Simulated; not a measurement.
**Run report: CH$_{4}$BF, molecular dynamics (part 1 of 3)**

- system: CH$_{4}$BF
- method: RKS r2SCANh-D4/def2-SVP

It belongs to a series of runs on one base structure; here: dynamics from the start.

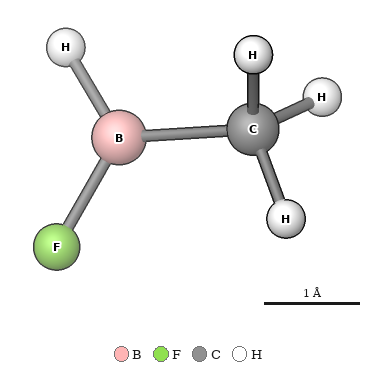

Fig. 1: The input geometry (ball-and-stick view, seen at a tilt).

**Input file**
```yaml
crystal:
  periodic: [false, false, false]
  atoms:
    - { symbol: B, position_ang: [0.022629, -0.009571, -0.015527] }
    - { symbol: F, position_ang: [-0.040122, 0.304345, 1.272242] }
    - { symbol: C, position_ang: [1.383532, 0.011997, -0.769452] }
    - { symbol: H, position_ang: [1.59329, -0.994254, -1.168559] }
    - { symbol: H, position_ang: [1.310554, 0.662155, -1.656106] }
    - { symbol: H, position_ang: [2.231281, 0.334991, -0.151468] }
    - { symbol: H, position_ang: [-1.026565, -0.309763, -0.54193] }
basis:
  gaussian: { orbitals: def2-SVP }
hamiltonian:
  xc: r2scanh
  dispersion: d4
md:
  timestep: 0.5
  n_steps: 250
  ensemble: nvt_nose_hoover
  temperature: 500.0
  initial_velocities: maxwell_boltzmann
  seed: 130381
  nose_hoover: { tau: 50.0, chain_length: 5 }
```

Launch command:
```bash
dft run input.yaml --threads 2 --pin off --max-ram 3072MiB --backend cpu --events-out ev --progress --plain --runs-dir out
```

**What the program printed**
```
Engine: dft, x86_64-unknown-linux-gnu
Functional definition: r2SCANh
  parameter a = 0.1
  parameter k0 = 0.174
  parameter k1 = 0.065
  parameter a1 = 4.9479
  exchange = (1 - a)*r2scan_x(k0 = k0, k1 = k1, a1 = a1) + a*exact_x
  correlation = r2scan_c
686 factors; integrals over basis functions are off by at most 4.7e-4 eV
mean field evaluation 1: about -4486.5101 eV, gradient 4.4e1 eV
mean field evaluation 2: about -4485.5520 eV, gradient 4.8e1 eV
mean field evaluation 4: about -4490.8794 eV, gradient 2.3e0 eV
mean field evaluation 8: about -4490.8910 eV, gradient 5.8e-2 eV
mean field -4490.89097859 eV, -165.0371994279 hartree, gradient 4.2e-5 eV, S^2 0.000000; 0 other end points of the search recorded, 0 dependent functions left out
the calculation of the forces begins
reference -4490.89098588 eV, -165.0371996958 hartree; 12, 12 occupied and 50, 50 virtual orbitals, 686 factors
md step     0: t =     0.00 fs  T =   500.0 K  F+E_penalty+E_count = -4490.90793225 eV  E_kin = 0.323150 eV  conserved = -4490.58478225 eV  (23 SCF iters)
these checks for a lower state are left out or cut short: starts, cluster_reference, orbital_swaps, neighbouring_geometries, increment
686 factors; integrals over basis functions are off by at most 4.8e-4 eV
mean field evaluation 16: about -4490.8803 eV, gradient 2.5e-3 eV
mean field -4490.88263228 eV, -165.0368927065 hartree, gradient 6.0e-5 eV, S^2 0.000000; 0 other end points of the search recorded, 0 dependent functions left out
the calculation of the forces begins
reference -4490.88263958 eV, -165.0368929750 hartree; 12, 12 occupied and 50, 50 virtual orbitals, 686 factors
md step     1: t =     0.50 fs  T =   487.3 K  F+E_penalty+E_count = -4490.89958724 eV  E_kin = 0.314915 eV  conserved = -4490.58467217 eV  (24 SCF iters)
[... from here on the SCF iterations and repeated set-up lines of each step are left out, up to the last step ...]
md step     2: t =     1.00 fs  T =   451.9 K  F+E_penalty+E_count = -4490.87641271 eV  E_kin = 0.292062 eV  conserved = -4490.58435287 eV  (24 SCF iters)
md step     3: t =     1.50 fs  T =   401.5 K  F+E_penalty+E_count = -4490.84342591 eV  E_kin = 0.259500 eV  conserved = -4490.58393576 eV  (24 SCF iters)
md step     4: t =     2.00 fs  T =   346.1 K  F+E_penalty+E_count = -4490.80719415 eV  E_kin = 0.223678 eV  conserved = -4490.58354172 eV  (25 SCF iters)
md step     5: t =     2.50 fs  T =   295.1 K  F+E_penalty+E_count = -4490.77394794 eV  E_kin = 0.190733 eV  conserved = -4490.58326618 eV  (25 SCF iters)
md step     6: t =     3.00 fs  T =   255.3 K  F+E_penalty+E_count = -4490.74807630 eV  E_kin = 0.165009 eV  conserved = -4490.58315614 eV  (24 SCF iters)
md step     7: t =     3.50 fs  T =   229.5 K  F+E_penalty+E_count = -4490.73136424 eV  E_kin = 0.148294 eV  conserved = -4490.58320676 eV  (25 SCF iters)
md step     8: t =     4.00 fs  T =   216.4 K  F+E_penalty+E_count = -4490.72303923 eV  E_kin = 0.139859 eV  conserved = -4490.58337635 eV  (25 SCF iters)
md step     9: t =     4.50 fs  T =   212.1 K  F+E_penalty+E_count = -4490.72041278 eV  E_kin = 0.137073 eV  conserved = -4490.58360856 eV  (24 SCF iters)
md step    10: t =     5.00 fs  T =   210.9 K  F+E_penalty+E_count = -4490.71978814 eV  E_kin = 0.136298 eV  conserved = -4490.58384698 eV  (25 SCF iters)
md step    11: t =     5.50 fs  T =   207.1 K  F+E_penalty+E_count = -4490.71740498 eV  E_kin = 0.133829 eV  conserved = -4490.58403578 eV  (25 SCF iters)
md step    12: t =     6.00 fs  T =   196.3 K  F+E_penalty+E_count = -4490.71038223 eV  E_kin = 0.126841 eV  conserved = -4490.58411490 eV  (24 SCF iters)
md step    13: t =     6.50 fs  T =   176.9 K  F+E_penalty+E_count = -4490.69769147 eV  E_kin = 0.114360 eV  conserved = -4490.58402590 eV  (24 SCF iters)
md step    14: t =     7.00 fs  T =   151.8 K  F+E_penalty+E_count = -4490.68102802 eV  E_kin = 0.098099 eV  conserved = -4490.58374350 eV  (25 SCF iters)
md step    15: t =     7.50 fs  T =   128.0 K  F+E_penalty+E_count = -4490.66509087 eV  E_kin = 0.082696 eV  conserved = -4490.58332406 eV  (25 SCF iters)
md step    16: t =     8.00 fs  T =   115.6 K  F+E_penalty+E_count = -4490.65657923 eV  E_kin = 0.074691 eV  conserved = -4490.58292960 eV  (25 SCF iters)
md step    17: t =     8.50 fs  T =   123.8 K  F+E_penalty+E_count = -4490.66163943 eV  E_kin = 0.080031 eV  conserved = -4490.58277198 eV  (25 SCF iters)
md step    18: t =     9.00 fs  T =   156.3 K  F+E_penalty+E_count = -4490.68266427 eV  E_kin = 0.101003 eV  conserved = -4490.58298129 eV  (24 SCF iters)
md step    19: t =     9.50 fs  T =   208.0 K  F+E_penalty+E_count = -4490.71637761 eV  E_kin = 0.134419 eV  conserved = -4490.58350018 eV  (25 SCF iters)
md step    20: t =    10.00 fs  T =   266.8 K  F+E_penalty+E_count = -4490.75471251 eV  E_kin = 0.172451 eV  conserved = -4490.58410877 eV  (24 SCF iters)
md step    21: t =    10.50 fs  T =   318.4 K  F+E_penalty+E_count = -4490.78811318 eV  E_kin = 0.205793 eV  conserved = -4490.58456240 eV  (25 SCF iters)
md step    22: t =    11.00 fs  T =   351.6 K  F+E_penalty+E_count = -4490.80927003 eV  E_kin = 0.227261 eV  conserved = -4490.58472027 eV  (25 SCF iters)
md step    23: t =    11.50 fs  T =   362.1 K  F+E_penalty+E_count = -4490.81536731 eV  E_kin = 0.234012 eV  conserved = -4490.58458126 eV  (25 SCF iters)
md step    24: t =    12.00 fs  T =   352.4 K  F+E_penalty+E_count = -4490.80822004 eV  E_kin = 0.227731 eV  conserved = -4490.58424441 eV  (25 SCF iters)
md step    25: t =    12.50 fs  T =   330.0 K  F+E_penalty+E_count = -4490.79282606 eV  E_kin = 0.213254 eV  conserved = -4490.58384649 eV  (25 SCF iters)
md step    26: t =    13.00 fs  T =   304.1 K  F+E_penalty+E_count = -4490.77526541 eV  E_kin = 0.196528 eV  conserved = -4490.58351059 eV  (25 SCF iters)
md step    27: t =    13.50 fs  T =   282.7 K  F+E_penalty+E_count = -4490.76076001 eV  E_kin = 0.182695 eV  conserved = -4490.58331491 eV  (25 SCF iters)
md step    28: t =    14.00 fs  T =   270.5 K  F+E_penalty+E_count = -4490.75240229 eV  E_kin = 0.174835 eV  conserved = -4490.58328342 eV  (25 SCF iters)
md step    29: t =    14.50 fs  T =   268.5 K  F+E_penalty+E_count = -4490.75072227 eV  E_kin = 0.173514 eV  conserved = -4490.58339576 eV  (25 SCF iters)
md step    30: t =    15.00 fs  T =   273.9 K  F+E_penalty+E_count = -4490.75396210 eV  E_kin = 0.177033 eV  conserved = -4490.58360775 eV  (25 SCF iters)
md step    31: t =    15.50 fs  T =   281.7 K  F+E_penalty+E_count = -4490.75876123 eV  E_kin = 0.182094 eV  conserved = -4490.58386820 eV  (25 SCF iters)
md step    32: t =    16.00 fs  T =   285.7 K  F+E_penalty+E_count = -4490.76100060 eV  E_kin = 0.184630 eV  conserved = -4490.58412156 eV  (25 SCF iters)
md step    33: t =    16.50 fs  T =   279.7 K  F+E_penalty+E_count = -4490.75674462 eV  E_kin = 0.180761 eV  conserved = -4490.58430037 eV  (25 SCF iters)
md step    34: t =    17.00 fs  T =   259.8 K  F+E_penalty+E_count = -4490.74335895 eV  E_kin = 0.167909 eV  conserved = -4490.58432294 eV  (25 SCF iters)
md step    35: t =    17.50 fs  T =   226.0 K  F+E_penalty+E_count = -4490.72078647 eV  E_kin = 0.146060 eV  conserved = -4490.58411768 eV  (24 SCF iters)
md step    36: t =    18.00 fs  T =   183.7 K  F+E_penalty+E_count = -4490.69257002 eV  E_kin = 0.118732 eV  conserved = -4490.58368164 eV  (24 SCF iters)
md step    37: t =    18.50 fs  T =   143.6 K  F+E_penalty+E_count = -4490.66574914 eV  E_kin = 0.092828 eV  conserved = -4490.58314085 eV  (24 SCF iters)
md step    38: t =    19.00 fs  T =   118.5 K  F+E_penalty+E_count = -4490.64880918 eV  E_kin = 0.076605 eV  conserved = -4490.58273829 eV  (24 SCF iters)
md step    39: t =    19.50 fs  T =   117.7 K  F+E_penalty+E_count = -4490.64796756 eV  E_kin = 0.076093 eV  conserved = -4490.58270419 eV  (21 SCF iters)
md step    40: t =    20.00 fs  T =   142.1 K  F+E_penalty+E_count = -4490.66374769 eV  E_kin = 0.091832 eV  conserved = -4490.58308529 eV  (25 SCF iters)
md step    41: t =    20.50 fs  T =   182.9 K  F+E_penalty+E_count = -4490.69029525 eV  E_kin = 0.118212 eV  conserved = -4490.58369435 eV  (24 SCF iters)
md step    42: t =    21.00 fs  T =   226.1 K  F+E_penalty+E_count = -4490.71815561 eV  E_kin = 0.146104 eV  conserved = -4490.58423667 eV  (24 SCF iters)
md step    43: t =    21.50 fs  T =   258.6 K  F+E_penalty+E_count = -4490.73871367 eV  E_kin = 0.167106 eV  conserved = -4490.58449147 eV  (25 SCF iters)
md step    44: t =    22.00 fs  T =   273.7 K  F+E_penalty+E_count = -4490.74763549 eV  E_kin = 0.176902 eV  conserved = -4490.58440513 eV  (24 SCF iters)
md step    45: t =    22.50 fs  T =   272.7 K  F+E_penalty+E_count = -4490.74583887 eV  E_kin = 0.176268 eV  conserved = -4490.58407072 eV  (25 SCF iters)
md step    46: t =    23.00 fs  T =   262.8 K  F+E_penalty+E_count = -4490.73818339 eV  E_kin = 0.169859 eV  conserved = -4490.58365409 eV  (24 SCF iters)
md step    47: t =    23.50 fs  T =   253.4 K  F+E_penalty+E_count = -4490.73096283 eV  E_kin = 0.163795 eV  conserved = -4490.58331614 eV  (25 SCF iters)
md step    48: t =    24.00 fs  T =   252.5 K  F+E_penalty+E_count = -4490.72939826 eV  E_kin = 0.163211 eV  conserved = -4490.58315767 eV  (25 SCF iters)
md step    49: t =    24.50 fs  T =   264.0 K  F+E_penalty+E_count = -4490.73601295 eV  E_kin = 0.170644 eV  conserved = -4490.58319806 eV  (25 SCF iters)
md step    50: t =    25.00 fs  T =   287.2 K  F+E_penalty+E_count = -4490.75024351 eV  E_kin = 0.185617 eV  conserved = -4490.58339182 eV  (25 SCF iters)
md step    51: t =    25.50 fs  T =   317.5 K  F+E_penalty+E_count = -4490.76906886 eV  E_kin = 0.205215 eV  conserved = -4490.58366706 eV  (25 SCF iters)
md step    52: t =    26.00 fs  T =   348.3 K  F+E_penalty+E_count = -4490.78810083 eV  E_kin = 0.225130 eV  conserved = -4490.58395834 eV  (24 SCF iters)
md step    53: t =    26.50 fs  T =   372.4 K  F+E_penalty+E_count = -4490.80264504 eV  E_kin = 0.240708 eV  conserved = -4490.58421446 eV  (25 SCF iters)
md step    54: t =    27.00 fs  T =   383.5 K  F+E_penalty+E_count = -4490.80858429 eV  E_kin = 0.247845 eV  conserved = -4490.58438675 eV  (25 SCF iters)
md step    55: t =    27.50 fs  T =   377.3 K  F+E_penalty+E_count = -4490.80322125 eV  E_kin = 0.243848 eV  conserved = -4490.58441706 eV  (25 SCF iters)
md step    56: t =    28.00 fs  T =   353.3 K  F+E_penalty+E_count = -4490.78621476 eV  E_kin = 0.228368 eV  conserved = -4490.58424810 eV  (25 SCF iters)
md step    57: t =    28.50 fs  T =   316.0 K  F+E_penalty+E_count = -4490.76041605 eV  E_kin = 0.204211 eV  conserved = -4490.58386709 eV  (24 SCF iters)
md step    58: t =    29.00 fs  T =   274.4 K  F+E_penalty+E_count = -4490.73194553 eV  E_kin = 0.177377 eV  conserved = -4490.58336138 eV  (25 SCF iters)
md step    59: t =    29.50 fs  T =   240.8 K  F+E_penalty+E_count = -4490.70873352 eV  E_kin = 0.155604 eV  conserved = -4490.58292743 eV  (25 SCF iters)
md step    60: t =    30.00 fs  T =   225.0 K  F+E_penalty+E_count = -4490.69748761 eV  E_kin = 0.145432 eV  conserved = -4490.58278215 eV  (25 SCF iters)
md step    61: t =    30.50 fs  T =   230.6 K  F+E_penalty+E_count = -4490.70043263 eV  E_kin = 0.149068 eV  conserved = -4490.58301815 eV  (24 SCF iters)
md step    62: t =    31.00 fs  T =   252.3 K  F+E_penalty+E_count = -4490.71393300 eV  E_kin = 0.163066 eV  conserved = -4490.58352397 eV  (24 SCF iters)
md step    63: t =    31.50 fs  T =   278.3 K  F+E_penalty+E_count = -4490.73014134 eV  E_kin = 0.179871 eV  conserved = -4490.58405130 eV  (25 SCF iters)
md step    64: t =    32.00 fs  T =   296.1 K  F+E_penalty+E_count = -4490.74072959 eV  E_kin = 0.191383 eV  conserved = -4490.58436474 eV  (24 SCF iters)
md step    65: t =    32.50 fs  T =   297.8 K  F+E_penalty+E_count = -4490.74051281 eV  E_kin = 0.192476 eV  conserved = -4490.58435456 eV  (23 SCF iters)
md step    66: t =    33.00 fs  T =   282.8 K  F+E_penalty+E_count = -4490.72924456 eV  E_kin = 0.182796 eV  conserved = -4490.58405710 eV  (24 SCF iters)
md step    67: t =    33.50 fs  T =   257.5 K  F+E_penalty+E_count = -4490.71117655 eV  E_kin = 0.166394 eV  conserved = -4490.58361113 eV  (25 SCF iters)
md step    68: t =    34.00 fs  T =   231.7 K  F+E_penalty+E_count = -4490.69298612 eV  E_kin = 0.149748 eV  conserved = -4490.58319013 eV  (25 SCF iters)
md step    69: t =    34.50 fs  T =   215.3 K  F+E_penalty+E_count = -4490.68110814 eV  E_kin = 0.139173 eV  conserved = -4490.58293333 eV  (25 SCF iters)
md step    70: t =    35.00 fs  T =   214.6 K  F+E_penalty+E_count = -4490.67954696 eV  E_kin = 0.138673 eV  conserved = -4490.58289744 eV  (25 SCF iters)
md step    71: t =    35.50 fs  T =   230.5 K  F+E_penalty+E_count = -4490.68892084 eV  E_kin = 0.148973 eV  conserved = -4490.58305204 eV  (24 SCF iters)
md step    72: t =    36.00 fs  T =   259.7 K  F+E_penalty+E_count = -4490.70683700 eV  E_kin = 0.167836 eV  conserved = -4490.58331745 eV  (25 SCF iters)
md step    73: t =    36.50 fs  T =   295.8 K  F+E_penalty+E_count = -4490.72906287 eV  E_kin = 0.191160 eV  conserved = -4490.58361395 eV  (25 SCF iters)
md step    74: t =    37.00 fs  T =   331.4 K  F+E_penalty+E_count = -4490.75077269 eV  E_kin = 0.214191 eV  conserved = -4490.58388781 eV  (25 SCF iters)
md step    75: t =    37.50 fs  T =   359.6 K  F+E_penalty+E_count = -4490.76745979 eV  E_kin = 0.232440 eV  conserved = -4490.58410466 eV  (24 SCF iters)
md step    76: t =    38.00 fs  T =   375.0 K  F+E_penalty+E_count = -4490.77557314 eV  E_kin = 0.242340 eV  conserved = -4490.58422687 eV  (24 SCF iters)
md step    77: t =    38.50 fs  T =   374.3 K  F+E_penalty+E_count = -4490.77317527 eV  E_kin = 0.241932 eV  conserved = -4490.58420146 eV  (25 SCF iters)
md step    78: t =    39.00 fs  T =   358.5 K  F+E_penalty+E_count = -4490.76076787 eV  E_kin = 0.231685 eV  conserved = -4490.58397901 eV  (25 SCF iters)
md step    79: t =    39.50 fs  T =   332.9 K  F+E_penalty+E_count = -4490.74197501 eV  E_kin = 0.215150 eV  conserved = -4490.58356687 eV  (23 SCF iters)
md step    80: t =    40.00 fs  T =   307.4 K  F+E_penalty+E_count = -4490.72330682 eV  E_kin = 0.198695 eV  conserved = -4490.58308117 eV  (25 SCF iters)
md step    81: t =    40.50 fs  T =   293.4 K  F+E_penalty+E_count = -4490.71228163 eV  E_kin = 0.189652 eV  conserved = -4490.58273721 eV  (25 SCF iters)
md step    82: t =    41.00 fs  T =   298.9 K  F+E_penalty+E_count = -4490.71414288 eV  E_kin = 0.193149 eV  conserved = -4490.58273620 eV  (25 SCF iters)
md step    83: t =    41.50 fs  T =   323.7 K  F+E_penalty+E_count = -4490.72885179 eV  E_kin = 0.209212 eV  conserved = -4490.58311881 eV  (25 SCF iters)
md step    84: t =    42.00 fs  T =   359.2 K  F+E_penalty+E_count = -4490.75048188 eV  E_kin = 0.232169 eV  conserved = -4490.58371543 eV  (25 SCF iters)
md step    85: t =    42.50 fs  T =   391.5 K  F+E_penalty+E_count = -4490.76973965 eV  E_kin = 0.253028 eV  conserved = -4490.58424627 eV  (24 SCF iters)
md step    86: t =    43.00 fs  T =   407.8 K  F+E_penalty+E_count = -4490.77819182 eV  E_kin = 0.263530 eV  conserved = -4490.58448002 eV  (24 SCF iters)
md step    87: t =    43.50 fs  T =   401.8 K  F+E_penalty+E_count = -4490.77186047 eV  E_kin = 0.259669 eV  conserved = -4490.58433534 eV  (24 SCF iters)
md step    88: t =    44.00 fs  T =   376.1 K  F+E_penalty+E_count = -4490.75258968 eV  E_kin = 0.243087 eV  conserved = -4490.58389271 eV  (24 SCF iters)
md step    89: t =    44.50 fs  T =   340.5 K  F+E_penalty+E_count = -4490.72690719 eV  E_kin = 0.220036 eV  conserved = -4490.58334448 eV  (25 SCF iters)
md step    90: t =    45.00 fs  T =   307.3 K  F+E_penalty+E_count = -4490.70311352 eV  E_kin = 0.198576 eV  conserved = -4490.58290744 eV  (25 SCF iters)
md step    91: t =    45.50 fs  T =   286.8 K  F+E_penalty+E_count = -4490.68794505 eV  E_kin = 0.185344 eV  conserved = -4490.58272588 eV  (24 SCF iters)
md step    92: t =    46.00 fs  T =   283.6 K  F+E_penalty+E_count = -4490.68429327 eV  E_kin = 0.183304 eV  conserved = -4490.58281478 eV  (25 SCF iters)
md step    93: t =    46.50 fs  T =   296.1 K  F+E_penalty+E_count = -4490.69085305 eV  E_kin = 0.191342 eV  conserved = -4490.58308122 eV  (25 SCF iters)
md step    94: t =    47.00 fs  T =   317.9 K  F+E_penalty+E_count = -4490.70343071 eV  E_kin = 0.205463 eV  conserved = -4490.58340059 eV  (25 SCF iters)
md step    95: t =    47.50 fs  T =   341.3 K  F+E_penalty+E_count = -4490.71682713 eV  E_kin = 0.220593 eV  conserved = -4490.58368172 eV  (25 SCF iters)
md step    96: t =    48.00 fs  T =   359.0 K  F+E_penalty+E_count = -4490.72631941 eV  E_kin = 0.232039 eV  conserved = -4490.58388011 eV  (24 SCF iters)
md step    97: t =    48.50 fs  T =   365.7 K  F+E_penalty+E_count = -4490.72848207 eV  E_kin = 0.236349 eV  conserved = -4490.58397198 eV  (24 SCF iters)
md step    98: t =    49.00 fs  T =   358.7 K  F+E_penalty+E_count = -4490.72166564 eV  E_kin = 0.231824 eV  conserved = -4490.58392794 eV  (24 SCF iters)
md step    99: t =    49.50 fs  T =   338.9 K  F+E_penalty+E_count = -4490.70648108 eV  E_kin = 0.219023 eV  conserved = -4490.58371811 eV  (25 SCF iters)
md step   100: t =    50.00 fs  T =   311.2 K  F+E_penalty+E_count = -4490.68619785 eV  E_kin = 0.201139 eV  conserved = -4490.58335428 eV  (24 SCF iters)
md step   101: t =    50.50 fs  T =   284.2 K  F+E_penalty+E_count = -4490.66645349 eV  E_kin = 0.183688 eV  conserved = -4490.58293568 eV  (24 SCF iters)
md step   102: t =    51.00 fs  T =   267.6 K  F+E_penalty+E_count = -4490.65365442 eV  E_kin = 0.172931 eV  conserved = -4490.58264209 eV  (24 SCF iters)
md step   103: t =    51.50 fs  T =   268.0 K  F+E_penalty+E_count = -4490.65223630 eV  E_kin = 0.173221 eV  conserved = -4490.58264282 eV  (23 SCF iters)
md step   104: t =    52.00 fs  T =   285.6 K  F+E_penalty+E_count = -4490.66214521 eV  E_kin = 0.184577 eV  conserved = -4490.58297286 eV  (25 SCF iters)
md step   105: t =    52.50 fs  T =   312.8 K  F+E_penalty+E_count = -4490.67831515 eV  E_kin = 0.202160 eV  conserved = -4490.58349007 eV  (24 SCF iters)
md step   106: t =    53.00 fs  T =   337.7 K  F+E_penalty+E_count = -4490.69277277 eV  E_kin = 0.218260 eV  conserved = -4490.58395512 eV  (23 SCF iters)
md step   107: t =    53.50 fs  T =   349.3 K  F+E_penalty+E_count = -4490.69823977 eV  E_kin = 0.225750 eV  conserved = -4490.58416268 eV  (22 SCF iters)
md step   108: t =    54.00 fs  T =   342.3 K  F+E_penalty+E_count = -4490.69130440 eV  E_kin = 0.221196 eV  conserved = -4490.58403070 eV  (23 SCF iters)
md step   109: t =    54.50 fs  T =   319.1 K  F+E_penalty+E_count = -4490.67376328 eV  E_kin = 0.206220 eV  conserved = -4490.58362060 eV  (24 SCF iters)
md step   110: t =    55.00 fs  T =   288.9 K  F+E_penalty+E_count = -4490.65174797 eV  E_kin = 0.186706 eV  conserved = -4490.58310477 eV  (25 SCF iters)
md step   111: t =    55.50 fs  T =   263.5 K  F+E_penalty+E_count = -4490.63311249 eV  E_kin = 0.170293 eV  conserved = -4490.58269245 eV  (25 SCF iters)
md step   112: t =    56.00 fs  T =   252.6 K  F+E_penalty+E_count = -4490.62422273 eV  E_kin = 0.163258 eV  conserved = -4490.58253335 eV  (25 SCF iters)
md step   113: t =    56.50 fs  T =   260.3 K  F+E_penalty+E_count = -4490.62761637 eV  E_kin = 0.168228 eV  conserved = -4490.58264852 eV  (25 SCF iters)
md step   114: t =    57.00 fs  T =   284.2 K  F+E_penalty+E_count = -4490.64157237 eV  E_kin = 0.183692 eV  conserved = -4490.58294166 eV  (25 SCF iters)
md step   115: t =    57.50 fs  T =   317.6 K  F+E_penalty+E_count = -4490.66146612 eV  E_kin = 0.205242 eV  conserved = -4490.58327789 eV  (25 SCF iters)
md step   116: t =    58.00 fs  T =   352.0 K  F+E_penalty+E_count = -4490.68179616 eV  E_kin = 0.227507 eV  conserved = -4490.58355991 eV  (24 SCF iters)
md step   117: t =    58.50 fs  T =   380.2 K  F+E_penalty+E_count = -4490.69775844 eV  E_kin = 0.245701 eV  conserved = -4490.58374734 eV  (24 SCF iters)
md step   118: t =    59.00 fs  T =   396.8 K  F+E_penalty+E_count = -4490.70601581 eV  E_kin = 0.256437 eV  conserved = -4490.58382789 eV  (25 SCF iters)
md step   119: t =    59.50 fs  T =   399.3 K  F+E_penalty+E_count = -4490.70501816 eV  E_kin = 0.258095 eV  conserved = -4490.58378258 eV  (24 SCF iters)
md step   120: t =    60.00 fs  T =   388.7 K  F+E_penalty+E_count = -4490.69534776 eV  E_kin = 0.251198 eV  conserved = -4490.58358084 eV  (24 SCF iters)
md step   121: t =    60.50 fs  T =   369.5 K  F+E_penalty+E_count = -4490.68012823 eV  E_kin = 0.238799 eV  conserved = -4490.58322211 eV  (24 SCF iters)
md step   122: t =    61.00 fs  T =   350.2 K  F+E_penalty+E_count = -4490.66491165 eV  E_kin = 0.226340 eV  conserved = -4490.58279023 eV  (25 SCF iters)
md step   123: t =    61.50 fs  T =   340.8 K  F+E_penalty+E_count = -4490.65629059 eV  E_kin = 0.220269 eV  conserved = -4490.58246295 eV  (23 SCF iters)
```

Run time: the r2SCANh-D4/def2-SVP dynamics run behind this (7 atoms in its input) took 1.8 min of wall time on 2 threads of AMD EPYC 9R45 (Zen 5), with a peak memory of 0.14 GiB. The host was shared with other jobs. The program was a development build.
